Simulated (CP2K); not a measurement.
# C2H3Cl2F (1,1-dichloro-1-fluoroethane): HF/3-21G

What is the energy change on altering one bond length of C2H3Cl2F (1,1-dichloro-1-fluoroethane) at HF/3-21G? 

Program for the calculation: CP2K 2026.2.

9 further runs of the same task are left out: 7 that didn't finish, 2 set aside as unsound or not needed.

### 1 The molecule

C2H3Cl2F: 8 atoms, total charge 0, spin state singlet. SMILES: `CC(F)(Cl)Cl`. Geometry: relaxed at PBE0-D4/def2-TZVP.

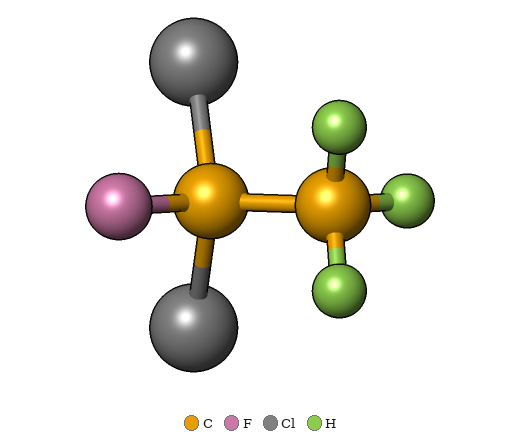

Viewed from a chosen angle; carbon amber, fluorine pink, chlorine grey, hydrogen green.

### 2 A single-point energy at HF/3-21G

Contents of qs.inp:

```
&GLOBAL
    PROJECT_NAME qs
    RUN_TYPE ENERGY
    PRINT_LEVEL MEDIUM
&END GLOBAL
&FORCE_EVAL
    METHOD Quickstep
    &DFT
        BASIS_SET_FILE_NAME ./3_21g.basis
        POTENTIAL_FILE_NAME POTENTIAL
        &QS
            METHOD GAPW
            EPS_DEFAULT 1.0E-10
        &END QS
        &MGRID
            CUTOFF 280
            REL_CUTOFF 50
            NGRIDS 4
        &END MGRID
        &POISSON
            PERIODIC NONE
            POISSON_SOLVER MULTIPOLE
        &END POISSON
        &SCF
            SCF_GUESS ATOMIC
            EPS_SCF 1.0E-07
            MAX_SCF 80
            ADDED_MOS 10
            &DIAGONALIZATION
                ALGORITHM STANDARD
            &END DIAGONALIZATION
            &MIXING
                METHOD DIRECT_P_MIXING
                ALPHA 0.4
            &END MIXING
        &END SCF
        &XC
            &XC_FUNCTIONAL NONE
            &END XC_FUNCTIONAL
            &HF
                FRACTION 1
                &SCREENING
                    EPS_SCHWARZ 1.0E-10
                &END SCREENING
                &MEMORY
                    MAX_MEMORY 1050
                &END MEMORY
            &END HF
        &END XC
        &PRINT
            &MOMENTS
                PERIODIC F
                REFERENCE COM
                MAX_MOMENT 1
            &END MOMENTS
            &MO ON
                ENERGIES T
                OCCUPATION_NUMBERS T
                NDIGITS 6
                &EACH
                    QS_SCF 0
                &END EACH
                ADD_LAST NUMERIC
            &END MO
            &LOWDIN ON
            &END LOWDIN
            &HIRSHFELD OFF
            &END HIRSHFELD
            &MO_MOLDEN ON
                NDIGITS 8
            &END MO_MOLDEN
        &END PRINT
    &END DFT
    &SUBSYS
        &CELL
            ABC 9.7 10.4 10.6
            PERIODIC NONE
        &END CELL
        &COORD
            C     -0.133500    -0.505900     0.646300
            C      0.199400     0.391300    -0.511300
            F      1.523600     0.643200    -0.537400
            Cl    -0.232400    -0.372700    -2.055900
            Cl    -0.641100     1.950200    -0.373000
            H      0.163400    -0.011800     1.572000
            H      0.414900    -1.442000     0.535900
            H     -1.202100    -0.709300     0.667600
        &END COORD
        &TOPOLOGY
            &CENTER_COORDINATES
            &END CENTER_COORDINATES
        &END TOPOLOGY
        &KIND C
            BASIS_SET 3-21G
            POTENTIAL ALL
            LEBEDEV_GRID 194
            RADIAL_GRID 100
        &END KIND
        &KIND F
            BASIS_SET 3-21G
            POTENTIAL ALL
            LEBEDEV_GRID 194
            RADIAL_GRID 100
        &END KIND
        &KIND Cl
            BASIS_SET 3-21G
            POTENTIAL ALL
            LEBEDEV_GRID 194
            RADIAL_GRID 100
        &END KIND
        &KIND H
            BASIS_SET 3-21G
            POTENTIAL ALL
            LEBEDEV_GRID 194
            RADIAL_GRID 100
        &END KIND
    &END SUBSYS
&END FORCE_EVAL
```

Run with:

```bash
$ OMP_NUM_THREADS=1 cp2k.psmp qs.inp > qs.out
```

The log of the run:

```text
CP2K| version string:                                       CP2K version 2026.2
[...]
 GLOBAL| Method name                                                        CP2K
[...]
 GLOBAL| Run type                                                         ENERGY
[...]
 DFT| Spin restricted Kohn-Sham (RKS) calculation                            RKS
 DFT| Multiplicity                                                             1
[...]
 DFT| Charge                                                                   0
[...]
 QS| Method:                                                                GAPW
[...]
 QS| Density cutoff [a.u.]:                                                140.0
[...]
 QS| Relative density cutoff [a.u.]:                                        25.0
[...]
                             - Atoms:                                          8
[...]
                             - Spherical basis functions:                     59
[...]
 Number of electrons:                                                         58
[...]
     1 P_Mix/Diag. 0.40E+00    0.9     0.44410750     -1091.7274828830 -1.09E+03
[...]
    17 DIIS/Diag.  0.20E-06    0.2     0.00000005     -1090.5237300406 -4.55E-13
  *** SCF run converged in    17 steps ***
[...]
  Overlap energy of the core charge distribution:               0.00000280762942
  Self energy of the core charge distribution:               -564.70515759292732
  Core Hamiltonian energy:                                   -543.91887227560642
  Hartree energy:                                             157.64487101642527
  Exchange-correlation energy:                                  0.00000000000000
  Hartree-Fock Exchange energy:                               -76.53239010734835
[...]
                     Mulliken Population Analysis
 #  Atom  Element  Kind  Atomic population                           Net charge
       1     C        1          6.583951                             -0.583951
       2     C        1          6.099608                             -0.099608
       3     F        2          9.352011                             -0.352011
       4     Cl       3         16.873936                              0.126064
       5     Cl       3         16.873701                              0.126299
       6     H        4          0.734555                              0.265445
       7     H        4          0.734787                              0.265213
       8     H        4          0.747451                              0.252549
 # Total charge                             58.000000                 -0.000000
[...]
  Dipole moment [Debye]
    X= -0.6963540E+00 Y= -0.1600348E+01 Z=  0.2042025E+01  Total=      2.6862402
 ENERGY| Total FORCE_EVAL ( QS ) energy [hartree]          -1090.523730040561531
[...]
```

Run time: 6 s. Hardware: 1 thread of Arm Neoverse V2, shared host; peak memory 0.53 GiB.

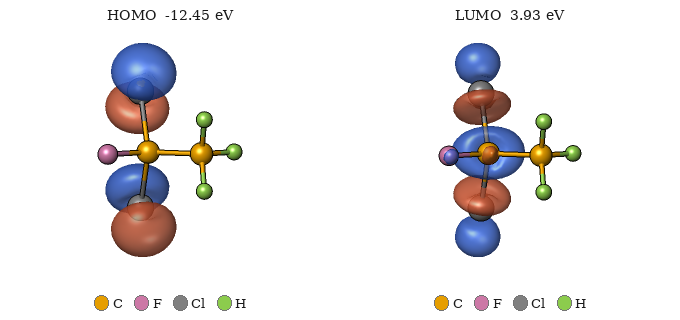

Frontier orbitals of this run, surfaces at ±0.2 Å^-3/2.

### 3 The distorted shape at the same level

Contents of gas.inp:

```
&global
    project_name gas
    run_type ENERGY
    print_level MEDIUM
&end global

&force_eval
    method QUICKSTEP
    &dft
        basis_set_file_name ./3_21g.basis
        potential_file_name POTENTIAL
        &qs
            method GAPW
            eps_default 1.0E-10
        &end qs
        &mgrid
            cutoff 280
            rel_cutoff 50
            ngrids 4
        &end mgrid
        &poisson
            periodic NONE
            poisson_solver MULTIPOLE
        &end poisson
        &scf
            scf_guess ATOMIC
            eps_scf 1.0E-07
            max_scf 100
            added_mos 5
            &diagonalization
                algorithm STANDARD
            &end diagonalization
            &mixing
                method DIRECT_P_MIXING
                alpha 0.4
            &end mixing
        &end scf
        &xc
            &xc_functional NONE
            &end xc_functional
            &hf
                fraction 1
                &screening
                    eps_schwarz 1.0E-10
                &end screening
                &memory
                    max_memory 1050
                &end memory
            &end hf
        &end xc
        &print
            &moments
                periodic F
                reference COM
                max_moment 1
            &end moments
            &mo ON
                energies T
                occupation_numbers T
                ndigits 6
                &each
                    qs_scf 0
                &end each
                add_last NUMERIC
            &end mo
            &lowdin ON
            &end lowdin
            &hirshfeld OFF
            &end hirshfeld
        &end print
    &end dft
    &subsys
        &cell
            abc 10.2 12.3 10.6
            periodic NONE
        &end cell
        &coord
            C      0.875116    -2.376610     0.480337
            C      1.208016    -1.479410    -0.677263
            F      2.532216    -1.227510    -0.703363
            Cl     0.776216    -2.243410    -2.221863
            Cl    -0.641100     1.950200    -0.373000
            H      1.172016    -1.882510     1.406037
            H      1.423516    -3.312710     0.369937
            H     -0.193484    -2.580010     0.501637
        &end coord
        &topology
            &center_coordinates
            &end center_coordinates
        &end topology
        &kind C
            basis_set 3-21G
            potential ALL
            lebedev_grid 194
            radial_grid 100
        &end kind
        &kind F
            basis_set 3-21G
            potential ALL
            lebedev_grid 194
            radial_grid 100
        &end kind
        &kind Cl
            basis_set 3-21G
            potential ALL
            lebedev_grid 194
            radial_grid 100
        &end kind
        &kind H
            basis_set 3-21G
            potential ALL
            lebedev_grid 194
            radial_grid 100
        &end kind
    &end subsys
&end force_eval
```

Run with:

```bash
$ OMP_NUM_THREADS=1 cp2k.psmp -i gas.inp > gas.out 2>&1
```

The log of the run:

```text
CP2K| version string:                                       CP2K version 2026.2
[...]
 GLOBAL| Method name                                                        CP2K
[...]
 GLOBAL| Run type                                                         ENERGY
[...]
 DFT| Spin restricted Kohn-Sham (RKS) calculation                            RKS
 DFT| Multiplicity                                                             1
[...]
 DFT| Charge                                                                   0
[...]
 QS| Method:                                                                GAPW
[...]
 QS| Density cutoff [a.u.]:                                                140.0
[...]
 QS| Relative density cutoff [a.u.]:                                        25.0
[...]
                             - Atoms:                                          8
[...]
                             - Spherical basis functions:                     59
[...]
 Number of electrons:                                                         58
[...]
     1 P_Mix/Diag. 0.40E+00    0.9     0.55149062     -1091.0760500966 -1.09E+03
[...]
    34 DIIS/Diag.  0.78E-07    0.3     0.00000009     -1090.3368543576  4.55E-13
  *** SCF run converged in    34 steps ***
[...]
  Overlap energy of the core charge distribution:               0.00000279399846
  Self energy of the core charge distribution:               -564.70515759292732
  Core Hamiltonian energy:                                   -544.50575980581107
  Hartree energy:                                             158.27908761757988
  Exchange-correlation energy:                                  0.00000000000000
  Hartree-Fock Exchange energy:                               -76.24168568252158
[...]
                     Mulliken Population Analysis
 #  Atom  Element  Kind  Atomic population                           Net charge
       1     C        1          6.686649                             -0.686649
       2     C        1          5.651432                              0.348568
       3     F        2          9.287411                             -0.287411
       4     Cl       3         16.730872                              0.269128
       5     Cl       3         17.586258                             -0.586258
       6     H        4          0.679981                              0.320019
       7     H        4          0.681851                              0.318149
       8     H        4          0.695545                              0.304455
 # Total charge                             58.000000                  0.000000
[...]
  Dipole moment [Debye]
    X=  0.3834246E+01 Y= -0.1100728E+02 Z=  0.7868678E+00  Total=     11.6824998
 ENERGY| Total FORCE_EVAL ( QS ) energy [hartree]          -1090.336854357603670
[...]
```

Wall time 12 s (1 thread of Arm Neoverse V2, shared host); peak memory 0.62 GiB.

### 4 Summary of results

Level: HF/3-21G.

```
                                                          quantity           value
                                         first shape: total energy  -1090.52373 Eh
                                        first shape: dipole moment          2.69 D
                                          first shape: HOMO energy       -12.45 eV
                                          first shape: LUMO energy         3.93 eV
                                        first shape: HOMO–LUMO gap        16.38 eV
                                     distorted shape: total energy  -1090.33685 Eh
                                    distorted shape: dipole moment         11.68 D
                                      distorted shape: HOMO energy        -8.36 eV
                                      distorted shape: LUMO energy        -3.65 eV
                                    distorted shape: HOMO–LUMO gap         4.71 eV
energy change with the C2–Cl5 bond stretched from 1.776 to 3.908 Å        5.085 eV
```

What this shows: One bond (distorted shape) is far stretched, which a spin-restricted single reference describes badly; a broken-symmetry solution may lie lower. With the C2–Cl5 bond stretched from 1.776 to 3.908 Å the energy rises by 5.09 eV (491 kJ/mol). The first shape isn't relaxed at this level, so the change isn't measured from a minimum. A restricted reference can't describe the breaking bond well at this length.
